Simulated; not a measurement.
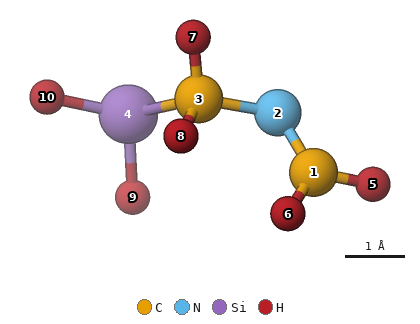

**Figure 1.** The structure as given in the input (ball-and-stick view, seen at a tilt; atoms are numbered from 1 in the order of the input).

Geometry relaxation of C₂H₆NSi

C₂H₆NSi, multiplicity 2, computed with wB97X-V/def2-SVP, UKS.

Figures and captions count atoms from 1; the log counts them from 0 in places.

Input
```yaml
crystal:
  periodic: [false, false, false]
  atoms:
    - {symbol: C, position_ang: [-0.639400, 1.869300, 0.363900]}
    - {symbol: "N", position_ang: [-0.998600, 0.713100, 0.018000]}
    - {symbol: C, position_ang: [-0.299000, -0.417000, 0.562600]}
    - {symbol: Si, position_ang: [0.706300, -1.257400, -0.802700]}
    - {symbol: H, position_ang: [-1.145900, 2.733500, -0.063200]}
    - {symbol: H, position_ang: [0.166900, 2.059000, 1.086600]}
    - {symbol: H, position_ang: [-1.029900, -1.151400, 0.917900]}
    - {symbol: H, position_ang: [0.365200, -0.161700, 1.404500]}
    - {symbol: H, position_ang: [1.729600, -0.311300, -1.319900]}
    - {symbol: H, position_ang: [1.389900, -2.450100, -0.232400]}
basis:
  gaussian:
    orbitals: def2-SVP
magnetization:
  spin_polarized: true
  initial_magnetization: 1
hamiltonian:
  xc: {name: wB97X-V}
relax: {}
```

Run as:
```bash
dft run input.yaml --threads 1 --pin off --max-ram 3480MiB --events-out events.jsonl --progress --plain --runs-dir runs
```

Log
```
The last accepted step is kept in runs//last_step.txt (removed where the run ends without a failure and the disk answers)
Functional definition: wB97X-V
  name "wB97X-V"
  parameter omega = 0.3/bohr
  parameter cx = 0.167
  parameter cx1 = 0.603
  parameter cx2 = 1.194
  parameter css0 = 0.556
  parameter css1 = -0.257
  parameter cos0 = 1.219
  parameter cos1 = -1.850
  parameter b = 6.0
  parameter c = 0.01
  exchange = spin_sum(e_x_unif_sr(omega)*poly(b97_u_x, 1 - cx, cx1, cx2)) + cx*exact_x_sr(omega) + exact_x_lr(omega)
  correlation = spin_sum(e_c_pw_same_spin*poly(b97_u_same, css0, css1))
      + integral(e_c_pw_opposite_spin*poly(b97_u_opposite, cos0, cos1)) + vv10(b, c)
995 factors; integrals over basis functions are off by at most 2.7e-4 eV
335 factors; integrals over basis functions are off by at most 4.3e-7 eV
mean field evaluation 1: about -11526.9969 eV, gradient 2.1e1 eV
mean field evaluation 2: about -11527.7733 eV, gradient 1.8e1 eV
mean field evaluation 4: about -11529.2707 eV, gradient 1.2e0 eV
mean field evaluation 8: about -11529.3035 eV, gradient 3.3e-2 eV
mean field evaluation 16: about -11529.3035 eV, gradient 1.7e-4 eV
mean field -11529.30352687 eV, -423.6940897700 hartree, gradient 4.9e-5 eV, S^2 0.751132; 0 other end points of the search recorded, 0 dependent functions left out
the calculation of the forces begins
reference -11529.30352563 eV, -423.6940897241 hartree; 20, 19 occupied and 70, 71 virtual orbitals, 995 factors
relax step   1: F+E_penalty+E_count = -11529.30352687 eV  Δ(F+E_penalty+E_count) = +0.000e0 eV  max|allowed force component| = 3.570e-1 eV/Å  Δτ_max = 0.0000 Å  (34 SCF iters, accepted)
these checks for a lower state are left out or cut short: starts, cluster_reference, orbital_swaps, neighbouring_geometries, increment
995 factors; integrals over basis functions are off by at most 2.8e-4 eV
335 factors; integrals over basis functions are off by at most 4.3e-7 eV
mean field -11529.32084855 eV, -423.6947263299 hartree, gradient 7.2e-5 eV, S^2 0.751194; 0 other end points of the search recorded, 0 dependent functions left out
the calculation of the forces begins
reference -11529.32084729 eV, -423.6947262836 hartree; 20, 19 occupied and 70, 71 virtual orbitals, 995 factors
relax step   2: F+E_penalty+E_count = -11529.32084855 eV  Δ(F+E_penalty+E_count) = -1.732e-2 eV  max|allowed force component| = 1.309e-1 eV/Å  Δτ_max = 0.0359 Å  (35 SCF iters, accepted)
these checks for a lower state are left out or cut short: starts, cluster_reference, orbital_swaps, neighbouring_geometries, increment
995 factors; integrals over basis functions are off by at most 2.8e-4 eV
335 factors; integrals over basis functions are off by at most 4.3e-7 eV
mean field evaluation 32: about -11529.3225 eV, gradient 2.0e-5 eV
mean field -11529.32250551 eV, -423.6947872220 hartree, gradient 2.0e-5 eV, S^2 0.751172; 0 other end points of the search recorded, 0 dependent functions left out
the calculation of the forces begins
reference -11529.32250425 eV, -423.6947871757 hartree; 20, 19 occupied and 70, 71 virtual orbitals, 995 factors
relax step   3: F+E_penalty+E_count = -11529.32250551 eV  Δ(F+E_penalty+E_count) = -1.657e-3 eV  max|allowed force component| = 4.343e-2 eV/Å  Δτ_max = 0.0094 Å  (33 SCF iters, accepted)
these checks for a lower state are left out or cut short: starts, cluster_reference, orbital_swaps, neighbouring_geometries, increment
995 factors; integrals over basis functions are off by at most 2.9e-4 eV
335 factors; integrals over basis functions are off by at most 4.3e-7 eV
mean field -11529.32261592 eV, -423.6947912796 hartree, gradient 2.0e-5 eV, S^2 0.751169; 0 other end points of the search recorded, 0 dependent functions left out
the calculation of the forces begins
reference -11529.32261466 eV, -423.6947912333 hartree; 20, 19 occupied and 70, 71 virtual orbitals, 995 factors
relax step   4: F+E_penalty+E_count = -11529.32261592 eV  Δ(F+E_penalty+E_count) = -1.104e-4 eV  max|allowed force component| = 1.657e-2 eV/Å  Δτ_max = 0.0052 Å  (31 SCF iters, accepted)
these checks for a lower state are left out or cut short: starts, cluster_reference, orbital_swaps, neighbouring_geometries, increment
995 factors; integrals over basis functions are off by at most 2.9e-4 eV
335 factors; integrals over basis functions are off by at most 4.3e-7 eV
mean field -11529.32270187 eV, -423.6947944380 hartree, gradient 2.3e-5 eV, S^2 0.751166; 0 other end points of the search recorded, 0 dependent functions left out
the calculation of the forces begins
reference -11529.32270061 eV, -423.6947943917 hartree; 20, 19 occupied and 70, 71 virtual orbitals, 995 factors
relax step   5: F+E_penalty+E_count = -11529.32270187 eV  Δ(F+E_penalty+E_count) = -8.594e-5 eV  max|allowed force component| = 2.110e-2 eV/Å  Δτ_max = 0.0080 Å  (31 SCF iters, accepted)
these checks for a lower state are left out or cut short: starts, cluster_reference, orbital_swaps, neighbouring_geometries, increment
995 factors; integrals over basis functions are off by at most 2.9e-4 eV
335 factors; integrals over basis functions are off by at most 4.3e-7 eV
mean field -11529.32277604 eV, -423.6947971637 hartree, gradient 2.4e-5 eV, S^2 0.751166; 0 other end points of the search recorded, 0 dependent functions left out
the calculation of the forces begins
reference -11529.32277478 eV, -423.6947971174 hartree; 20, 19 occupied and 70, 71 virtual orbitals, 995 factors
relax step   6: F+E_penalty+E_count = -11529.32277604 eV  Δ(F+E_penalty+E_count) = -7.417e-5 eV  max|allowed force component| = 2.701e-2 eV/Å  Δτ_max = 0.0109 Å  (31 SCF iters, accepted)
these checks for a lower state are left out or cut short: starts, cluster_reference, orbital_swaps, neighbouring_geometries, increment
995 factors; integrals over basis functions are off by at most 2.9e-4 eV
335 factors; integrals over basis functions are off by at most 4.3e-7 eV
mean field -11529.32284844 eV, -423.6947998246 hartree, gradient 1.6e-5 eV, S^2 0.751166; 0 other end points of the search recorded, 0 dependent functions left out
the calculation of the forces begins
reference -11529.32284718 eV, -423.6947997783 hartree; 20, 19 occupied and 70, 71 virtual orbitals, 995 factors
relax step   7: F+E_penalty+E_count = -11529.32284844 eV  Δ(F+E_penalty+E_count) = -7.241e-5 eV  max|allowed force component| = 1.793e-2 eV/Å  Δτ_max = 0.0103 Å  (30 SCF iters, accepted)
these checks for a lower state are left out or cut short: starts, cluster_reference, orbital_swaps, neighbouring_geometries, increment
995 factors; integrals over basis functions are off by at most 2.9e-4 eV
335 factors; integrals over basis functions are off by at most 4.3e-7 eV
mean field -11529.32287468 eV, -423.6948007887 hartree, gradient 1.6e-5 eV, S^2 0.751166; 0 other end points of the search recorded, 0 dependent functions left out
the calculation of the forces begins
reference -11529.32287342 eV, -423.6948007424 hartree; 20, 19 occupied and 70, 71 virtual orbitals, 995 factors
relax step   8: F+E_penalty+E_count = -11529.32287468 eV  Δ(F+E_penalty+E_count) = -2.623e-5 eV  max|allowed force component| = 7.242e-3 eV/Å  Δτ_max = 0.0072 Å  (30 SCF iters, accepted)
995 factors; integrals over basis functions are off by at most 2.9e-4 eV
335 factors; integrals over basis functions are off by at most 4.3e-7 eV
mean field evaluation 64: about -11529.3229 eV, gradient 1.6e-5 eV
```

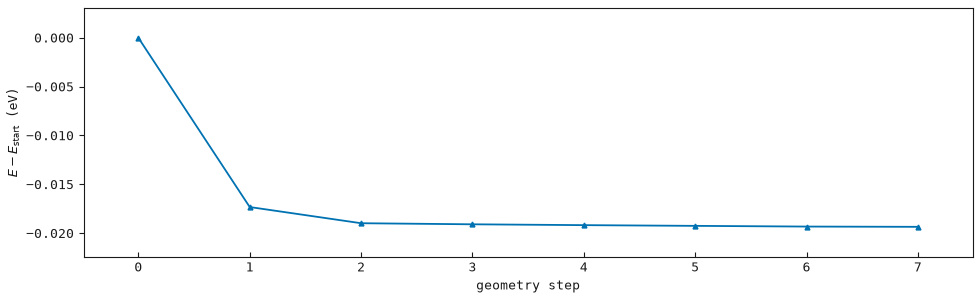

**Figure 2.** Progress of the relaxation, step by step (the first geometry is step 0 here and step 1 in the log).

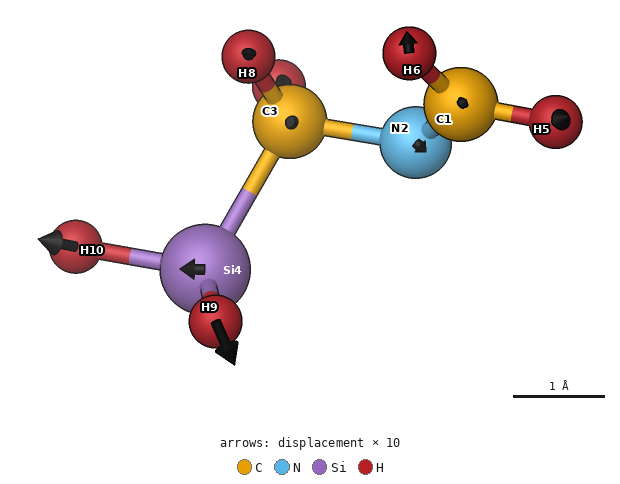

**Figure 3.** The starting structure with the displacements as black arrows, magnified 10 times (ball-and-stick view, seen at a tilt). The two geometries are laid on each other by the best rigid fit. Over 7 geometry steps the energy falls by 0.019 eV. The largest force component goes from 0.36 to 0.0072 eV/Å. The largest move after the best rigid fit is that of H9, 0.057 Å. By element the largest moves are H 0.057 Å, Si 0.029 Å, N 0.017 Å, C 0.013 Å. Distances before and after: C3–Si4 1.892 → 1.907 Å, C1–H5 1.089 → 1.100 Å, C1–H6 1.099 → 1.110 Å, N2–C3 1.436 → 1.447 Å. (Atoms are counted from 1 in the order of the input.)

```
mean field -11529.32287468 eV, -423.6948007887 hartree, gradient 1.6e-5 eV, S^2 0.751166; 1 other end points of the search recorded, 0 dependent functions left out
the calculation of the forces begins
reference -11529.32287342 eV, -423.6948007424 hartree; 20, 19 occupied and 70, 71 virtual orbitals, 995 factors
Total energy: -11529.32287342 eV, -423.6948007424 hartree
Atom 0 at    -0.640398     1.878729     0.368202 Å, force    -0.004970    -0.001642    -0.003114 eV/Å
Atom 1 at    -1.002397     0.722278     0.004712 Å, force     0.007242     0.004279     0.003607 eV/Å
Atom 2 at    -0.310574    -0.421728     0.557754 Å, force    -0.002838     0.006232    -0.003267 eV/Å
Atom 3 at     0.724543    -1.278922    -0.795311 Å, force     0.002362    -0.002528    -0.004919 eV/Å
Atom 4 at    -1.138187     2.762283    -0.059020 Å, force    -0.001136    -0.000912    -0.001290 eV/Å
Atom 5 at     0.163765     2.060128     1.111760 Å, force     0.001304    -0.002140     0.001051 eV/Å
Atom 6 at    -1.053831    -1.153626     0.920475 Å, force    -0.001600    -0.002503     0.002384 eV/Å
Atom 7 at     0.355322    -0.166203     1.413228 Å, force     0.001057    -0.001334     0.004850 eV/Å
Atom 8 at     1.712320    -0.315141    -1.373807 Å, force    -0.001155    -0.001174     0.000877 eV/Å
Atom 9 at     1.434538    -2.461798    -0.212692 Å, force    -0.000265     0.001722    -0.000179 eV/Å
Dipole moment:     0.154744     0.097546     0.258421 e Å
```

Trajectory as extended XYZ (Å, eV, eV/Å), 8 frames, from step=1 to step=8
```
10
Properties=species:S:1:pos:R:3:forces:R:3 step=1 energy=-11529.30353
C    -0.6394    1.8693    0.3639    0.0129   0.0824   0.0131
N    -0.9986    0.7131    0.0180   -0.2894  -0.1563  -0.2207
C    -0.2990   -0.4170    0.5626   -0.1022  -0.0561  -0.1736
Si    0.7063   -1.2574   -0.8027    0.0844  -0.0892  -0.0475
H    -1.1459    2.7335   -0.0632   -0.1684   0.3570  -0.1389
H     0.1669    2.0590    1.0866    0.2679   0.0764   0.2437
H    -1.0299   -1.1514    0.9179   -0.2000  -0.2123   0.1511
H     0.3652   -0.1617    1.4045    0.2384   0.0546   0.2794
H     1.7296   -0.3113   -1.3199    0.0993   0.1337  -0.1339
H     1.3899   -2.4501   -0.2324    0.0571  -0.1902   0.0272
10
Properties=species:S:1:pos:R:3:forces:R:3 step=2 energy=-11529.32085
C    -0.6448    1.8801    0.3654   -0.0131  -0.0828  -0.0104
N    -1.0047    0.7192    0.0160   -0.0785   0.0541  -0.0797
C    -0.3057   -0.4186    0.5627    0.0274  -0.0181   0.0134
Si    0.7291   -1.2650   -0.7898   -0.0135  -0.0627  -0.1309
H    -1.1529    2.7535   -0.0633   -0.0371   0.0858  -0.0286
H     0.1654    2.0703    1.0958    0.0706   0.0244   0.0628
H    -1.0409   -1.1560    0.9241   -0.0472  -0.0506   0.0298
H     0.3615   -0.1631    1.4128    0.0525   0.0298   0.1017
H     1.7361   -0.3114   -1.3489    0.0185   0.0080   0.0157
H     1.4019   -2.4831   -0.2396    0.0203   0.0122   0.0263
10
Properties=species:S:1:pos:R:3:forces:R:3 step=3 energy=-11529.32251
C    -0.6451    1.8805    0.3652   -0.0033  -0.0302  -0.0004
N    -1.0055    0.7198    0.0132   -0.0248   0.0434  -0.0151
C    -0.3056   -0.4196    0.5620    0.0122  -0.0143   0.0297
Si    0.7256   -1.2693   -0.7974    0.0116  -0.0142  -0.0194
H    -1.1539    2.7579   -0.0621    0.0100   0.0008   0.0045
H     0.1672    2.0698    1.0980   -0.0036   0.0047   0.0004
H    -1.0427   -1.1576    0.9253   -0.0030   0.0057   0.0016
H     0.3618   -0.1626    1.4162   -0.0011  -0.0008  -0.0053
H     1.7366   -0.3141   -1.3491   -0.0019   0.0013  -0.0015
H     1.4066   -2.4789   -0.2360    0.0039   0.0037   0.0055
10
Properties=species:S:1:pos:R:3:forces:R:3 step=4 energy=-11529.32262
C    -0.6456    1.8800    0.3662    0.0057  -0.0026   0.0015
N    -1.0065    0.7203    0.0123   -0.0009   0.0068  -0.0161
C    -0.3061   -0.4198    0.5614   -0.0012  -0.0073   0.0166
Si    0.7254   -1.2709   -0.7987    0.0020  -0.0034   0.0033
H    -1.1499    2.7589   -0.0636    0.0012  -0.0022   0.0109
H     0.1644    2.0682    1.1020   -0.0035   0.0012  -0.0049
H    -1.0435   -1.1567    0.9266    0.0022   0.0044  -0.0030
H     0.3624   -0.1621    1.4147   -0.0033  -0.0011  -0.0081
H     1.7349   -0.3147   -1.3520   -0.0041   0.0004  -0.0023
H     1.4096   -2.4771   -0.2336    0.0019   0.0040   0.0021
10
Properties=species:S:1:pos:R:3:forces:R:3 step=5 energy=-11529.32270
C    -0.6441    1.8796    0.3658   -0.0051   0.0152   0.0172
N    -1.0059    0.7212    0.0093    0.0083  -0.0211   0.0004
C    -0.3072   -0.4202    0.5602    0.0003   0.0026  -0.0136
Si    0.7256   -1.2733   -0.7989   -0.0047   0.0008   0.0182
H    -1.1490    2.7601   -0.0597    0.0057  -0.0020  -0.0024
H     0.1644    2.0658    1.1037   -0.0001  -0.0018  -0.0061
H    -1.0461   -1.1552    0.9262    0.0027   0.0035  -0.0048
H     0.3614   -0.1622    1.4132   -0.0036  -0.0006  -0.0053
H     1.7313   -0.3155   -1.3562   -0.0046  -0.0004  -0.0023
H     1.4148   -2.4743   -0.2283    0.0012   0.0038  -0.0013
10
Properties=species:S:1:pos:R:3:forces:R:3 step=6 energy=-11529.32278
C    -0.6437    1.8790    0.3676    0.0121   0.0135  -0.0099
N    -1.0053    0.7217    0.0072    0.0047  -0.0233   0.0176
C    -0.3089   -0.4209    0.5591   -0.0004   0.0092  -0.0270
Si    0.7254   -1.2755   -0.7977   -0.0053   0.0019   0.0149
H    -1.1450    2.7611   -0.0583   -0.0035   0.0007  -0.0013
H     0.1659    2.0631    1.1046   -0.0041  -0.0034   0.0077
H    -1.0493   -1.1545    0.9242   -0.0005  -0.0008  -0.0014
H     0.3590   -0.1635    1.4125   -0.0001  -0.0001   0.0029
H     1.7246   -0.3149   -1.3618   -0.0031  -0.0011  -0.0018
H     1.4225   -2.4696   -0.2220    0.0004   0.0034  -0.0017
10
Properties=species:S:1:pos:R:3:forces:R:3 step=7 energy=-11529.32285
C    -0.6417    1.8788    0.3679   -0.0021   0.0001  -0.0058
N    -1.0039    0.7220    0.0056    0.0103  -0.0062   0.0091
C    -0.3100   -0.4214    0.5581   -0.0039   0.0106  -0.0179
Si    0.7249   -1.2777   -0.7962   -0.0010  -0.0003   0.0009
H    -1.1407    2.7619   -0.0584   -0.0046   0.0027  -0.0039
H     0.1644    2.0611    1.1089    0.0035  -0.0031   0.0057
H    -1.0520   -1.1538    0.9222   -0.0036  -0.0049   0.0028
H     0.3570   -0.1648    1.4121    0.0033  -0.0002   0.0100
H     1.7172   -0.3149   -1.3686   -0.0015  -0.0014  -0.0006
H     1.4298   -2.4651   -0.2164   -0.0003   0.0027  -0.0003
10
Properties=species:S:1:pos:R:3:forces:R:3 step=8 energy=-11529.32287
C    -0.6404    1.8787    0.3682   -0.0050  -0.0016  -0.0031
N    -1.0024    0.7223    0.0047    0.0072   0.0043   0.0036
C    -0.3106   -0.4217    0.5578   -0.0028   0.0062  -0.0033
Si    0.7245   -1.2789   -0.7953    0.0024  -0.0025  -0.0049
H    -1.1382    2.7623   -0.0590   -0.0011  -0.0009  -0.0013
H     0.1638    2.0601    1.1118    0.0013  -0.0021   0.0011
H    -1.0538   -1.1536    0.9205   -0.0016  -0.0025   0.0024
H     0.3553   -0.1662    1.4132    0.0011  -0.0013   0.0049
H     1.7123   -0.3151   -1.3738   -0.0012  -0.0012   0.0009
H     1.4345   -2.4618   -0.2127   -0.0003   0.0017  -0.0002
```

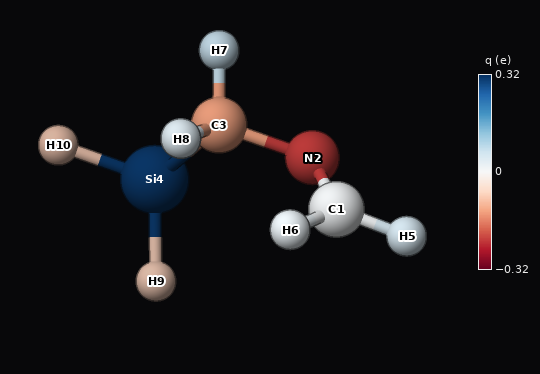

**Figure 4.** Mulliken charges, as the colour of each atom (ball-and-stick view, seen at a tilt; atoms are numbered from 1 in the order of the input). By element: C −0.13 to +0.01, N −0.22, Si +0.30 and H −0.08 to +0.07 e.

Key numbers

| quantity | value |
| --- | --- |
| outcome | converged |
| total energy | −423.694801 hartree |
| basis functions | 90 |
| largest force | 0.009 eV/Å |
| ⟨S²⟩ | 0.751 |
| SCF solution under orbital rotations | stable |
| dipole moment | 1.52 D |
| hardware | 1 thread of Arm Neoverse V1, 24 GiB of memory available, shared host |
| wall time | 2.5 min |
| peak memory | 0.37 GiB |
